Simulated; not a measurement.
# Band structure of H-GeGe-H chair monolayer in an electric field

H-GeGe-H chair monolayer; a = 4.043 Å in the plane. A PBE calculation by the program (a plane-wave cutoff of 420 eV and 12 × 12 × 1 k-points). The field stands at right angles to the layer. Each panel has its zero at its own valence-band top.

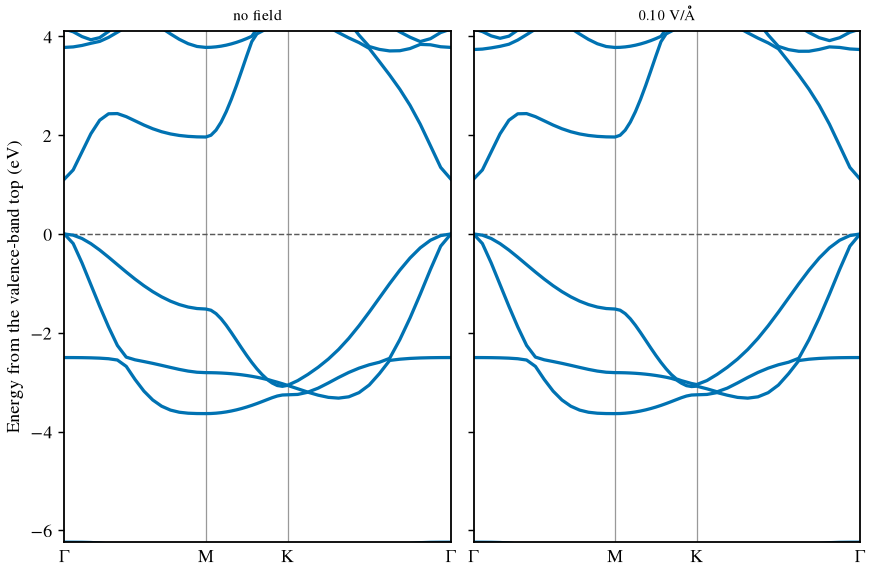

```
   field  gap on the path (eV)  smallest vertical gap (eV)  valence top  conduction bottom
no field                  1.11                        1.11            Γ                  Γ
0.10 V/Å                  1.11                        1.11            Γ                  Γ
```

The gap on this path changes by less than 0.01 eV. PBE as a rule gives too small a gap, so the measured one is probably larger. Spin–orbit coupling isn't included.

What the underlying runs cost (PBE-D3(BJ), GeH, 4 atoms, k-mesh 12×12×1, cutoff 420 eV), all on 2 threads of Arm Neoverse N1, shared host:

| run | wall time |
| --- | --- |
| SCF, bands and DOS | 22 s |
| SCF and bands | 22 s |
